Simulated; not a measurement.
## Run report: SiO, single-point calculation

SiO, computed with B2PLYP/pcseg-1, RKS.

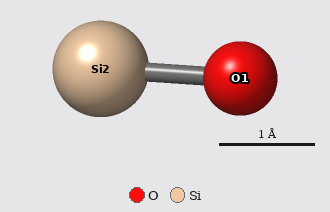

Figure 1. The input geometry (ball-and-stick view, seen at a tilt; atoms are numbered from 1 in the order of the input).

The input:
```yaml
crystal:
  periodic: [false, false, false]
  atoms:
    - {symbol: O, position_ang: [-0.640700, 0.231500, -0.324000]}
    - {symbol: Si, position_ang: [0.640700, -0.231500, 0.324000]}
basis:
  gaussian:
    orbitals: pcseg-1.json
    ghost_atoms: [{symbol: F, position_ang: [1.033080, 5.122640, -1.809220]}, {symbol: C, position_ang: [1.224290, 6.415850, -2.151900]}, {symbol: F, position_ang: [0.296860, 7.170850, -1.522390]}, {symbol: H, position_ang: [2.217540, 6.725840, -1.815850]}, {symbol: H, position_ang: [1.086880, 6.517760, -3.231970]}]
hamiltonian: {xc: {name: B2PLYP}}
correlation: {frozen_orbitals: {O: 1, Si: 5}}
```

Machine: 1 thread of Intel Xeon @ 2.50GHz (Skylake/Cascade Lake), 189 GiB of memory available, shared host.

Launch command:
```bash
dft run job.yaml --threads 1 --pin off --max-ram 2610MiB --events-out events.jsonl --progress --plain --runs-dir runs
```

The program's output:
```
Functional definition: B2PLYP
  name "B2PLYP"
  parameter a = 0.53
  parameter c = 0.27
  exchange = (1 - a)*b88_x + a*exact_x
  correlation = (1 - c)*lyp_c + c*(mp2_os + mp2_ss)
639 factors; integrals over basis functions are off by at most 1.3e-3 eV
mean field evaluation 1: about -9909.3260 eV, gradient 5.8e1 eV
mean field evaluation 2: about -9909.3327 eV, gradient 5.8e1 eV
mean field evaluation 4: about -9916.0842 eV, gradient 6.1e0 eV
mean field evaluation 8: about -9916.2062 eV, gradient 1.5e-1 eV
mean field evaluation 16: about -9916.2062 eV, gradient 1.2e-6 eV
mean field -9916.20621628 eV, -364.4138570022 hartree, gradient 1.2e-6 eV, S^2 0.000000; 0 other end points of the search recorded, 0 dependent functions left out
6 core orbitals not correlated: weight in the atoms' cores, before any rotation towards them, 1.000 or more for the frozen orbitals, at most 0.000 for the correlated occupied ones
reference -9916.20632383 eV, -364.4138609547 hartree; 5, 5 occupied and 73, 73 virtual orbitals, 639 factors
second order -9.44690510 eV of doubles, -0.00000000 eV of singles
Total energy: -9918.75698821 eV, -364.5075961417 hartree
```

Summary:

| quantity | value |
| --- | --- |
| outcome | converged |
| total energy | −364.507596 hartree |
| SCF energy | −364.413861 hartree |
| basis functions | 84 |
| SCF solution under orbital rotations | stable |
| wall time | 3.6 s |
| peak memory | 0.13 GiB |
